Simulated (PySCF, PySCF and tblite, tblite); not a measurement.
# C6H10S2: a path driven as rotation about a bond, and NMR exchange

How fast is rotation about a bond in C6H10S2 (`C1SC[C@@H](C2CC2)S1`), and when do the exchanging lines merge?

Computed with tblite 0.8.0 (tight binding) and PySCF 2.14.0 (DFT, with response routines of our own); each step states its level. Atoms count from 0 throughout.

## 1. The starting structure

18 atoms, charge 0, multiplicity 1; geometry from: force field or distance geometry start.

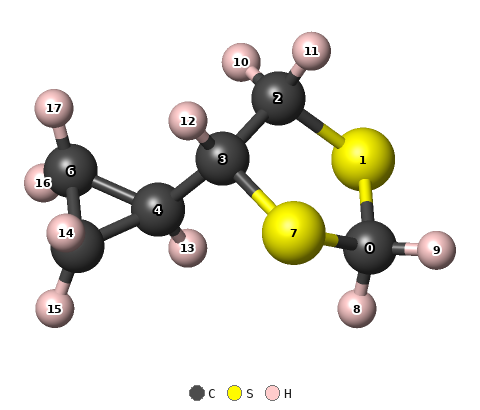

The starting geometry (carbon dark grey, sulfur yellow, hydrogen pink), atoms numbered.

## 2. GFN2-xTB relaxation, start minimum

The job: settings as JSON, then the geometry in Å.

```
{"job": {"xc": "GFN2-xTB", "basis": "xTB", "kind": "relax"}, "charge": 0, "multiplicity": 1}
C     -2.525000    -0.488300    -0.587400
S     -2.435200     0.589600     0.858900
C     -0.907100     1.467400     0.394400
C     -0.047800     0.594100    -0.503900
C      0.703600    -0.478400     0.271500
C      1.953300    -1.089000    -0.316900
C      2.054200    -0.159100     0.861300
S     -1.138700    -0.192800    -1.702000
H     -2.521900    -1.533100    -0.261600
H     -3.477000    -0.299700    -1.109600
H     -0.385900     1.783600     1.292200
H     -1.219400     2.374900    -0.144800
H      0.659600     1.218800    -1.030300
H      0.063400    -1.133300     0.837300
H      2.313200    -0.723900    -1.272100
H      2.123600    -2.145500    -0.135700
H      2.292200    -0.591400     1.834200
H      2.486200     0.812500     0.702800
```

The run is started by

```bash
OMP_NUM_THREADS=1 python ens_run.py task.json out
```

The driver reads the study from task.json and runs its stages one after another.

The program printed:

```text
step      E/eV     max force
  0    -664.16551    1.214
  1    -664.20829    0.448
  2    -664.21931    0.229
  3    -664.22468    0.196
  4    -664.22848    0.206
  5    -664.23273    0.164
  6    -664.23532    0.100
  7    -664.23667    0.080
  8    -664.23759    0.070
  9    -664.23861    0.081
 10    -664.23969    0.078
 11    -664.24076    0.066
 12    -664.24171    0.070
 13    -664.24258    0.071
 14    -664.24341    0.070
 15    -664.24417    0.071
 16    -664.24476    0.066
 17    -664.24518    0.042
 18    -664.24551    0.047
 19    -664.24582    0.048
 20    -664.24613    0.055
 21    -664.24641    0.045
 22    -664.24664    0.039
 23    -664.24687    0.034
 24    -664.24711    0.049
 25    -664.24736    0.046
 26    -664.24760    0.035
 27    -664.24781    0.040
 28    -664.24800    0.030
 29    -664.24815    0.027
 30    -664.24826    0.023
 31    -664.24837    0.032
 32    -664.24847    0.036
 33    -664.24858    0.029
 34    -664.24869    0.028
 35    -664.24879    0.026
 36    -664.24889    0.026
 37    -664.24897    0.024
 38    -664.24902    0.013
 39    -664.24905    0.011
 40    -664.24908    0.017
 41    -664.24911    0.015
 42    -664.24913    0.011
 43    -664.24914    0.009
 44    -664.24916    0.012
 45    -664.24918    0.016
 46    -664.24920    0.014
 47    -664.24922    0.009
 48    -664.24924    0.010
 49    -664.24927    0.015
 50    -664.24930    0.017
 51    -664.24935    0.015
 52    -664.24939    0.016
 53    -664.24944    0.015
 54    -664.24948    0.015
 55    -664.24951    0.016
 56    -664.24955    0.015
 57    -664.24960    0.019
 58    -664.24966    0.024
 59    -664.24973    0.024
 60    -664.24979    0.021
 61    -664.24984    0.019
 62    -664.24989    0.017
 63    -664.24994    0.023
 64    -664.25001    0.026
 65    -664.25008    0.024
 66    -664.25014    0.022
 67    -664.25019    0.019
 68    -664.25025    0.018
 69    -664.25029    0.013
 70    -664.25033    0.014
 71    -664.25036    0.012
 72    -664.25039    0.014
 73    -664.25043    0.018
 74    -664.25047    0.015
 75    -664.25052    0.020
 76    -664.25057    0.020
 77    -664.25063    0.023
 78    -664.25073    0.033
 79    -664.25086    0.035
 80    -664.25099    0.025
 81    -664.25108    0.018
 82    -664.25113    0.016
 83    -664.25116    0.018
 84    -664.25119    0.012
 85    -664.25122    0.013
 86    -664.25125    0.009
 87    -664.25126    0.009
 88    -664.25127    0.007
 89    -664.25128    0.005
 90    -664.25129    0.004
 91    -664.25129    0.005
 92    -664.25130    0.004
 93    -664.25130    0.004
 94    -664.25130    0.003
```

Gain 0.086 eV; displacement 0.13 Å root mean square.

## 3. Relaxed scan, rotation

The job: settings as JSON, then the geometry in Å.

```
{"job": {"xc": "GFN2-xTB", "basis": "xTB", "coordinate": [["t", [2, 3, 4, 5], 0.1111111111111111], ["t", [2, 3, 4, 6], 0.1111111111111111], ["t", [2, 3, 4, 13], 0.1111111111111111], ["t", [7, 3, 4, 5], 0.1111111111111111], ["t", [7, 3, 4, 6], 0.1111111111111111], ["t", [7, 3, 4, 13], 0.1111111111111111], ["t", [12, 3, 4, 5], 0.1111111111111111], ["t", [12, 3, 4, 6], 0.1111111111111111], ["t", [12, 3, 4, 13], 0.1111111111111111]], "kind": "drive"}, "charge": 0, "multiplicity": 1}
C     -2.423035    -0.532377    -0.625756
S     -2.386198     0.505625     0.881653
C     -0.935756     1.505928     0.408243
C     -0.023128     0.654292    -0.454163
C      0.678945    -0.425427     0.320913
C      1.839935    -1.142783    -0.297329
C      2.072311    -0.178382     0.822951
S     -1.107497    -0.035614    -1.766217
H     -2.289745    -1.571883    -0.329226
H     -3.377989    -0.404674    -1.131324
H     -0.447064     1.815094     1.331065
H     -1.289905     2.382197    -0.136320
H      0.699282     1.281078    -0.982166
H      0.018895    -1.001337     0.958325
H      2.136115    -0.850238    -1.293301
H      1.951336    -2.198278    -0.104004
H      2.340671    -0.566804     1.793241
H      2.534068     0.769899     0.591757
```

The program printed:

```text
point  coordinate     E/eV
  0     25.600     -664.24046
  1     40.400     -664.20969
  2     55.400     -664.16201
  3     70.600     -664.12003
  4     85.900     -664.11349
  5    101.100     -664.14094
  6    116.000     -664.18178
  7    130.700     -664.18697
```

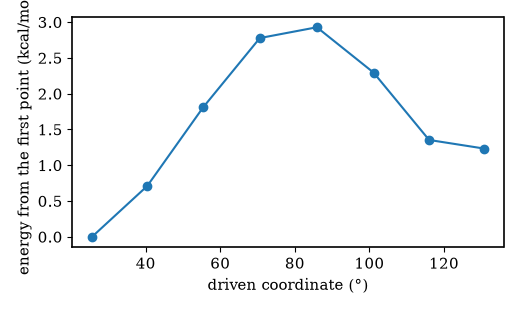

Energy along the scan.

## 4. Nudged elastic band, leg 1

Changed since step 3:

```diff
@@ -1,2 +1,2 @@
-{"job": {"xc": "GFN2-xTB", "basis": "xTB", "coordinate": [["t", [2, 3, 4, 5], 0.1111111111111111], ["t", [2, 3, 4, 6], 0.1111111111111111], ["t", [2, 3, 4, 13], 0.1111111111111111], ["t", [7, 3, 4, 5], 0.1111111111111111], ["t", [7, 3, 4, 6], 0.1111111111111111], ["t", [7, 3, 4, 13], 0.1111111111111111], ["t", [12, 3, 4, 5], 0.1111111111111111], ["t", [12, 3, 4, 6], 0.1111111111111111], ["t", [12, 3, 4, 13], 0.1111111111111111]], "kind": "drive"}, "charge": 0, "multiplicity": 1}
+{"job": {"xc": "GFN2-xTB", "basis": "xTB", "kind": "neb"}, "charge": 0, "multiplicity": 1}
 C     -2.423035    -0.532377    -0.625756
```

The program printed:

```text
image   E - E0 / eV
  0       0.0000
  1       0.0292
  2       0.0884
  3       0.1412
  4       0.1240
  5       0.0752
  6       0.0599
```

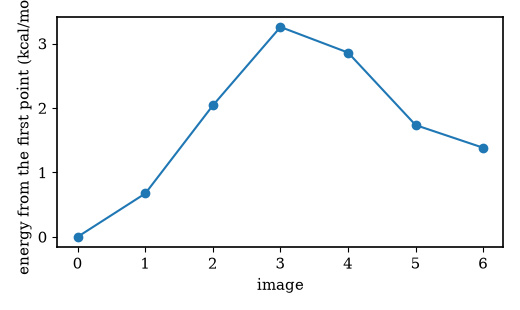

Energy along the band.

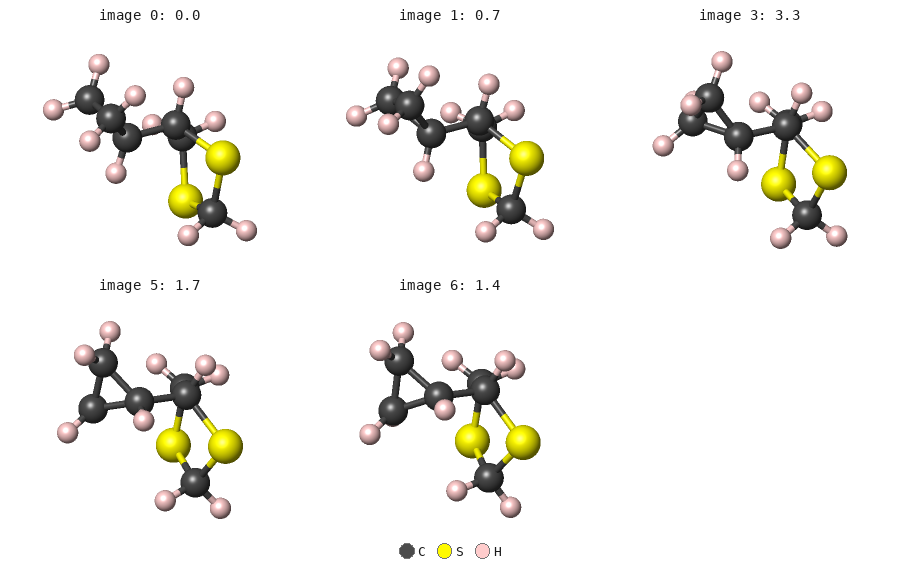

Images along the band, with energies in kcal/mol.

## 5. Saddle search, leg 1

The job: settings as JSON, then the geometry in Å.

```
{"job": {"xc": "GFN2-xTB", "basis": "xTB", "kind": "saddle"}, "charge": 0, "multiplicity": 1}
C     -2.531010    -0.392792    -0.150729
S     -1.961456     0.828025     1.085023
C     -0.616660     1.518917     0.068917
C     -0.069165     0.428056    -0.833692
C      0.705606    -0.675649    -0.138693
C      2.205750    -0.718130    -0.179969
C      1.502261    -0.435727     1.109238
S     -1.550692    -0.252218    -1.671221
H     -2.422398    -1.387217     0.280202
H     -3.574292    -0.202596    -0.395917
H      0.131779     1.906163     0.755502
H     -1.021915     2.339018    -0.525647
H      0.529118     0.888644    -1.625445
H      0.208427    -1.636884    -0.192977
H      2.731134     0.098327    -0.652681
H      2.691824    -1.673380    -0.310304
H      1.483177    -1.197962     1.871677
H      1.558513     0.565405     1.506715
```

The program printed:

```text
step      E/eV     max force
  0    -664.11009   0.0589
  1    -664.11277   0.0648
  2    -664.11222   0.0445
  3    -664.11252   0.0540
  4    -664.11262   0.0090
  5    -664.11263   0.0010
lowest wavenumbers (cm-1): -72.8 63.1 111.4 235.3 299.2 323.8
```

Point group C1; 1 imaginary mode, 73i cm⁻¹, carried by C6, C5, H17. Steps downhill from it reached both ends.

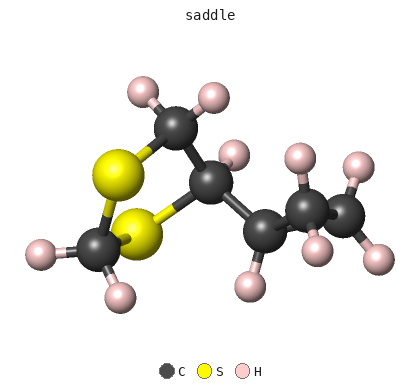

The saddle point.

## 6. Shieldings, start: revPBE/pcSseg-1

The job: settings as JSON, then the geometry in Å.

```
{"job": {"kind": "nmr", "xc": "revPBE", "basis": "pcSseg-1", "pop": false}, "charge": 0, "multiplicity": 1}
C     -2.423035    -0.532377    -0.625756
S     -2.386198     0.505625     0.881653
C     -0.935756     1.505928     0.408243
C     -0.023128     0.654292    -0.454163
C      0.678945    -0.425427     0.320913
C      1.839935    -1.142783    -0.297329
C      2.072311    -0.178382     0.822951
S     -1.107497    -0.035614    -1.766217
H     -2.289745    -1.571883    -0.329226
H     -3.377989    -0.404674    -1.131324
H     -0.447064     1.815094     1.331065
H     -1.289905     2.382197    -0.136320
H      0.699282     1.281078    -0.982166
H      0.018895    -1.001337     0.958325
H      2.136115    -0.850238    -1.293301
H      1.951336    -2.198278    -0.104004
H      2.340671    -0.566804     1.793241
H      2.534068     0.769899     0.591757
```

The program printed:

```text
coarse grid: 15968 points
cycle   1  E = -1030.5979778396  dE =  8.523e-01  |g| = 4.688e-01  |ddm| = 4.069e+00
cycle   2  E = -1030.5269443356  dE =  7.103e-02  |g| = 7.083e-01  |ddm| = 1.195e+00
cycle   3  E = -1030.6596903377  dE = -1.327e-01  |g| = 1.005e-01  |ddm| = 8.115e-01
cycle   4  E = -1030.6620199233  dE = -2.330e-03  |g| = 4.598e-02  |ddm| = 2.204e-01
cycle   5  E = -1030.6624964715  dE = -4.765e-04  |g| = 1.326e-02  |ddm| = 6.026e-02
cycle   6  E = -1030.6625366078  dE = -4.014e-05  |g| = 3.856e-03  |ddm| = 1.667e-02
cycle   7  E = -1030.6625397595  dE = -3.152e-06  |g| = 1.536e-03  |ddm| = 5.353e-03
final grid: 144464 points
cycle   8  E = -1030.7289038402  dE = -4.676e-05  |g| = 1.726e-02  |ddm| = 5.527e-02
cycle   9  E = -1030.7287167223  dE =  1.871e-04  |g| = 3.171e-02  |ddm| = 5.055e-02
cycle  10  E = -1030.7289774431  dE = -2.607e-04  |g| = 3.262e-03  |ddm| = 3.764e-02
cycle  11  E = -1030.7289801749  dE = -2.732e-06  |g| = 6.579e-04  |ddm| = 4.658e-03
cycle  12  E = -1030.7289802817  dE = -1.068e-07  |g| = 1.829e-04  |ddm| = 9.000e-04
cycle  13  E = -1030.7289802880  dE = -6.387e-09  |g| = 9.841e-05  |ddm| = 2.956e-04
cycle  14  E = -1030.7289802906  dE = -2.600e-09  |g| = 1.376e-05  |ddm| = 1.226e-04
cycle  15  E = -1030.7289802907  dE = -4.684e-11  |g| = 5.123e-06  |ddm| = 2.298e-05
converged SCF energy = -1030.7289802907

GIAO shielding tensors (ppm)
atom      isotropic    diamagn.    paramagn.     s11        s22        s33       span
  0 C      139.816     252.627    -112.811     93.746    154.470    171.232     77.485
  1 S      451.472    1055.498    -604.025    177.950    450.452    726.016    548.066
  2 C      131.761     247.811    -116.050     96.290    138.215    160.777     64.487
  3 C      112.072     246.846    -134.774     87.158    114.744    134.314     47.157
  4 C      164.560     246.341     -81.780    125.390    159.995    208.296     82.906
  5 C      173.472     251.693     -78.221    145.043    171.580    203.792     58.749
  6 C      169.917     252.668     -82.751    143.355    169.576    196.819     53.464
  7 S      383.188    1056.308    -673.120    197.636    316.439    635.487    437.852
  8 H       27.495      31.060      -3.565     21.540     25.368     35.576     14.035
  9 H       27.690      29.079      -1.390     21.390     25.456     36.223     14.833
 10 H       28.465      30.222      -1.757     23.135     26.878     35.383     12.248
 11 H       28.221      29.628      -1.408     21.734     26.329     36.598     14.864
 12 H       29.162      32.315      -3.153     24.976     28.537     33.974      8.998
 13 H       30.356      31.417      -1.061     22.259     32.706     36.103     13.844
 14 H       31.529      31.382       0.147     26.592     29.421     38.574     11.982
 15 H       31.164      30.366       0.798     25.871     26.809     40.813     14.941
 16 H       31.043      30.416       0.628     25.632     26.543     40.955     15.322
 17 H       31.442      31.523      -0.081     26.332     29.336     38.659     12.326
```

Run time: 33 s. Hardware: 1 thread of INTEL XEON PLATINUM 8581C at 2.30GHz, shared host; peak memory 0.71 GiB.

In short: HOMO -5.12 eV, LUMO -0.81 eV; dipole 1.33 D.

## 7. Shieldings, saddle of leg 1: revPBE/pcSseg-1

The job: settings as JSON, then the geometry in Å.

```
{"job": {"kind": "nmr", "xc": "revPBE", "basis": "pcSseg-1", "pop": false}, "charge": 0, "multiplicity": 1}
C     -2.477981    -0.396759    -0.106899
S     -1.924171     0.881118     1.080277
C     -0.591009     1.549750     0.030164
C     -0.070496     0.434822    -0.858936
C      0.685094    -0.680860    -0.161065
C      2.185113    -0.693902    -0.154824
C      1.435938    -0.482589     1.122832
S     -1.574281    -0.228097    -1.666372
H     -2.289999    -1.375555     0.332882
H     -3.538979    -0.271459    -0.310186
H      0.170382     1.957413     0.691016
H     -1.009531     2.354661    -0.576430
H      0.528457     0.862880    -1.668076
H      0.208158    -1.646935    -0.277502
H      2.695894     0.155329    -0.584125
H      2.694295    -1.631788    -0.314215
H      1.408996    -1.283527     1.845975
H      1.464120     0.495497     1.575483
```

The program printed:

```text
coarse grid: 15968 points
cycle   1  E = -1030.5895803922  dE =  8.570e-01  |g| = 4.696e-01  |ddm| = 4.080e+00
cycle   2  E = -1030.5165716817  dE =  7.301e-02  |g| = 7.160e-01  |ddm| = 1.211e+00
cycle   3  E = -1030.6513163934  dE = -1.347e-01  |g| = 1.025e-01  |ddm| = 8.188e-01
cycle   4  E = -1030.6536993628  dE = -2.383e-03  |g| = 4.565e-02  |ddm| = 2.177e-01
cycle   5  E = -1030.6541696068  dE = -4.702e-04  |g| = 1.301e-02  |ddm| = 6.008e-02
cycle   6  E = -1030.6542083517  dE = -3.874e-05  |g| = 3.914e-03  |ddm| = 1.717e-02
cycle   7  E = -1030.6542117538  dE = -3.402e-06  |g| = 1.484e-03  |ddm| = 5.830e-03
final grid: 144464 points
cycle   8  E = -1030.7214854861  dE = -4.940e-05  |g| = 1.744e-02  |ddm| = 5.722e-02
cycle   9  E = -1030.7212938422  dE =  1.916e-04  |g| = 3.219e-02  |ddm| = 5.158e-02
cycle  10  E = -1030.7215604745  dE = -2.666e-04  |g| = 3.247e-03  |ddm| = 3.828e-02
cycle  11  E = -1030.7215631621  dE = -2.688e-06  |g| = 6.864e-04  |ddm| = 4.658e-03
cycle  12  E = -1030.7215632756  dE = -1.135e-07  |g| = 1.890e-04  |ddm| = 9.073e-04
cycle  13  E = -1030.7215632826  dE = -6.949e-09  |g| = 9.983e-05  |ddm| = 3.155e-04
cycle  14  E = -1030.7215632852  dE = -2.655e-09  |g| = 1.669e-05  |ddm| = 1.271e-04
cycle  15  E = -1030.7215632853  dE = -6.912e-11  |g| = 5.826e-06  |ddm| = 2.683e-05
converged SCF energy = -1030.7215632853

GIAO shielding tensors (ppm)
atom      isotropic    diamagn.    paramagn.     s11        s22        s33       span
  0 C      138.512     253.076    -114.564     91.914    152.359    171.264     79.349
  1 S      443.587    1055.748    -612.160    192.440    445.157    693.165    500.726
  2 C      133.740     249.192    -115.452     97.992    144.185    159.044     61.052
  3 C      120.937     245.924    -124.987    100.088    122.622    140.100     40.012
  4 C      162.605     246.144     -83.538    123.272    145.421    219.123     95.851
  5 C      170.693     253.350     -82.657    140.660    169.793    201.627     60.967
  6 C      172.738     249.866     -77.128    142.795    173.239    202.181     59.385
  7 S      349.920    1055.935    -706.016    199.832    251.741    598.186    398.354
  8 H       27.470      31.311      -3.841     21.460     25.444     35.508     14.048
  9 H       27.613      29.129      -1.516     21.523     25.349     35.967     14.444
 10 H       28.961      31.206      -2.245     24.051     27.401     35.433     11.382
 11 H       28.496      29.865      -1.368     22.168     26.088     37.233     15.065
 12 H       28.266      31.008      -2.742     22.784     27.537     34.478     11.694
 13 H       30.774      31.572      -0.797     22.089     32.157     38.076     15.987
 14 H       31.633      31.604       0.029     26.019     29.866     39.015     12.996
 15 H       30.910      30.285       0.624     25.124     26.647     40.957     15.833
 16 H       31.202      30.086       1.116     26.169     26.372     41.066     14.896
 17 H       31.569      31.467       0.102     26.520     30.711     37.476     10.956
```

Run time: 34 s. Hardware: 1 thread of INTEL XEON PLATINUM 8581C at 2.30GHz, shared host; peak memory 0.72 GiB.

In short: HOMO -5.13 eV, LUMO -0.83 eV; dipole 1.33 D.

## 8. Shieldings, end: revPBE/pcSseg-1

The job: settings as JSON, then the geometry in Å.

```
{"job": {"kind": "nmr", "xc": "revPBE", "basis": "pcSseg-1", "pop": false}, "charge": 0, "multiplicity": 1}
C     -2.309560    -0.293885     0.240239
S     -1.699523     1.254830     0.989822
C     -0.381726     1.572700    -0.245795
C     -0.114318     0.325150    -1.067478
C      0.750813    -0.734694    -0.424042
C      2.100835    -0.397552     0.139693
C      0.991283    -0.820626     1.052509
S     -1.766611    -0.361404    -1.477577
H     -1.903622    -1.141382     0.790897
H     -3.395830    -0.297855     0.270908
H      0.501179     1.908078     0.295082
H     -0.737493     2.379850    -0.886987
H      0.319480     0.608655    -2.031906
H      0.678419    -1.676105    -0.958085
H      2.408717     0.637011     0.151967
H      2.912833    -1.084057    -0.043961
H      1.040054    -1.803149     1.498170
H      0.552381    -0.078436     1.700976
```

The program printed:

```text
coarse grid: 15968 points
cycle   1  E = -1030.5932212671  dE =  8.580e-01  |g| = 4.670e-01  |ddm| = 4.074e+00
cycle   2  E = -1030.5193292987  dE =  7.389e-02  |g| = 7.185e-01  |ddm| = 1.201e+00
cycle   3  E = -1030.6537634655  dE = -1.344e-01  |g| = 1.065e-01  |ddm| = 8.153e-01
cycle   4  E = -1030.6563857384  dE = -2.622e-03  |g| = 4.337e-02  |ddm| = 2.181e-01
cycle   5  E = -1030.6568026225  dE = -4.169e-04  |g| = 1.315e-02  |ddm| = 5.784e-02
cycle   6  E = -1030.6568421625  dE = -3.954e-05  |g| = 4.070e-03  |ddm| = 1.778e-02
cycle   7  E = -1030.6568460680  dE = -3.906e-06  |g| = 1.441e-03  |ddm| = 6.583e-03
final grid: 144464 points
cycle   8  E = -1030.7244453124  dE = -7.546e-05  |g| = 1.707e-02  |ddm| = 6.305e-02
cycle   9  E = -1030.7242590653  dE =  1.862e-04  |g| = 3.172e-02  |ddm| = 4.852e-02
cycle  10  E = -1030.7245167275  dE = -2.577e-04  |g| = 3.182e-03  |ddm| = 3.649e-02
cycle  11  E = -1030.7245192735  dE = -2.546e-06  |g| = 7.951e-04  |ddm| = 4.916e-03
cycle  12  E = -1030.7245194237  dE = -1.502e-07  |g| = 2.191e-04  |ddm| = 1.050e-03
cycle  13  E = -1030.7245194340  dE = -1.026e-08  |g| = 1.047e-04  |ddm| = 3.871e-04
cycle  14  E = -1030.7245194369  dE = -2.910e-09  |g| = 2.225e-05  |ddm| = 1.361e-04
cycle  15  E = -1030.7245194370  dE = -1.273e-10  |g| = 6.198e-06  |ddm| = 3.789e-05
converged SCF energy = -1030.7245194370

GIAO shielding tensors (ppm)
atom      isotropic    diamagn.    paramagn.     s11        s22        s33       span
  0 C      135.605     252.508    -116.903     90.909    148.320    167.586     76.677
  1 S      406.472    1055.446    -648.973    153.060    419.765    646.592    493.532
  2 C      140.357     249.051    -108.693     97.159    160.519    163.394     66.235
  3 C      120.851     245.946    -125.095     93.654    125.726    143.173     49.519
  4 C      162.944     247.943     -84.999    124.900    146.638    217.294     92.394
  5 C      178.703     253.158     -74.456    152.959    168.956    214.194     61.235
  6 C      175.933     249.605     -73.672    149.182    174.158    204.459     55.277
  7 S      344.294    1055.788    -711.495    169.486    292.507    570.888    401.402
  8 H       27.266      31.235      -3.970     22.554     24.661     34.582     12.028
  9 H       27.775      29.059      -1.284     22.124     25.332     35.869     13.745
 10 H       29.200      31.155      -1.955     24.239     28.415     34.946     10.707
 11 H       28.501      29.487      -0.986     21.480     26.429     37.593     16.113
 12 H       27.664      30.421      -2.757     22.726     26.010     34.256     11.530
 13 H       30.650      31.537      -0.887     22.683     29.834     39.432     16.750
 14 H       31.820      31.729       0.091     25.113     31.210     39.135     14.022
 15 H       31.378      30.084       1.294     25.050     26.937     42.148     17.098
 16 H       31.362      29.980       1.382     26.039     26.518     41.530     15.491
 17 H       30.573      30.540       0.033     23.502     30.644     37.574     14.073
```

Run time: 35 s. Hardware: 1 thread of INTEL XEON PLATINUM 8581C at 2.30GHz, shared host; peak memory 0.73 GiB.

Key values: HOMO -5.17 eV, LUMO -0.81 eV; dipole 1.52 D.

[end of part 1 of 2]

Hardware used for the timed runs behind this: one thread of Intel Xeon Platinum 8581C. The machines were shared with other jobs.
